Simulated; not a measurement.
# O on Li(110): the work function

The potential energy of an electron, averaged over planes parallel to the surface, for a clean slab of Li(110) and one with O on its upper face (r²SCAN). Zero is each slab's Fermi level.

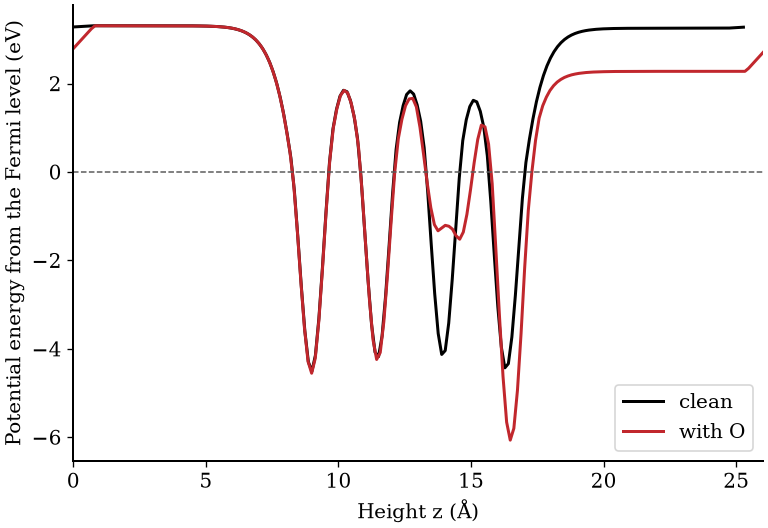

There is one O atom to 17.2 Å² of surface. O lowers the work function of the covered face from 3.25 to 2.28 eV; the bare lower face of the same slab stays at 3.31 eV. A drop means that the layer carries a dipole with its positive end outwards, of 0.09 e Å for each adsorbate. The slopes at the cell's edges are the counter-step of the dipole correction.

Unless a measurement is named, the values are calculated.

Run times and hardware (r2SCAN, cutoff 500 eV), all on 4 threads of Intel Xeon 6975P-C (Granite Rapids), shared host:

| run | formula | atoms | k-mesh | wall time |
| --- | --- | --- | --- | --- |
| relaxation of atoms | Li | 4 | 11×11×1 | 6.2 s |
| relaxation of atoms and DOS | Li8O | 18 | 6×6×1 | 3.8 min |
